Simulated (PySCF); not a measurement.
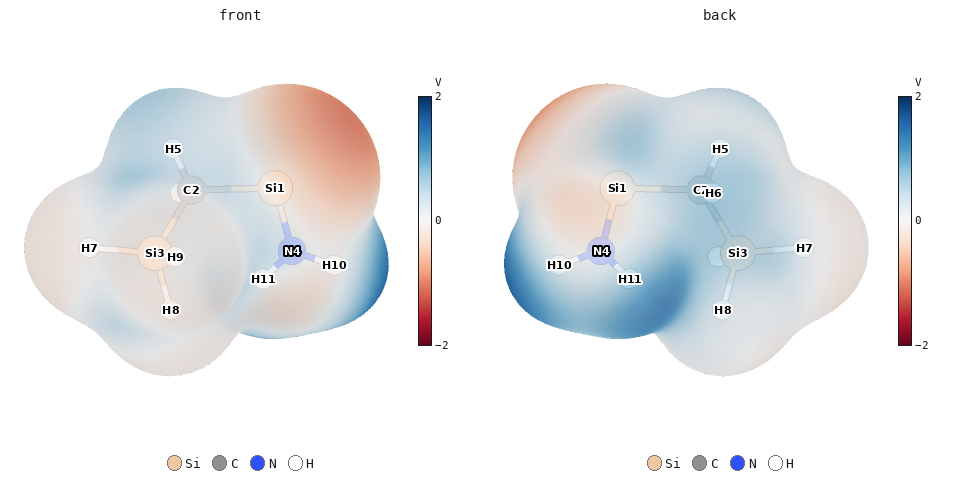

The picture shows: CH7NSi2 (SMILES N[Si]C[SiH3]). The molecular electrostatic potential painted on the density surface at 0.001 e/bohr³, seen from the front and from behind; the colour scale runs from red (negative) to blue (positive).

Geometry: PBE0-D3(BJ)/def2-SVP.

Level of theory: PBE0/pcSseg-2, SCF density, gas phase, non-relativistic in PySCF 2.14.0.

```yaml
atoms:
  - { symbol: Si, position_ang: [1.2297, -1.3576, 0.0502] }
  - { symbol: C, position_ang: [0.8319, 0.4418, 0.5876] }
  - { symbol: Si, position_ang: [-1.0012, 0.7591, 0.8674] }
  - { symbol: N, position_ang: [0.4779, -1.3208, -1.4969] }
  - { symbol: H, position_ang: [1.3694, 0.6625, 1.5253] }
  - { symbol: H, position_ang: [1.1887, 1.1583, -0.1755] }
  - { symbol: H, position_ang: [-1.2557, 2.0907, 1.5016] }
  - { symbol: H, position_ang: [-1.7357, 0.7241, -0.4371] }
  - { symbol: H, position_ang: [-1.5919, -0.2951, 1.7514] }
  - { symbol: H, position_ang: [0.4677, -2.1384, -2.0980] }
  - { symbol: H, position_ang: [-0.0236, -0.5415, -1.9163] }
```

### Which sites attract a positive test charge, and which a negative one?

A positive charge is drawn to the negative regions and a negative charge to the positive ones. The most negative region (about −1.0 V) lies over Si1, the most positive (about +1.5 V) over H10.

### How polar is the molecule by this calculation?

Its dipole moment is 1.68 D.

Time and hardware: the PBE0/pcSseg-2 NMR shielding run behind this (11 atoms in its input) took 23 s (wall time) on one thread of AMD EPYC 9R45, with a peak memory of 1.1 GiB. The host was shared with other jobs.
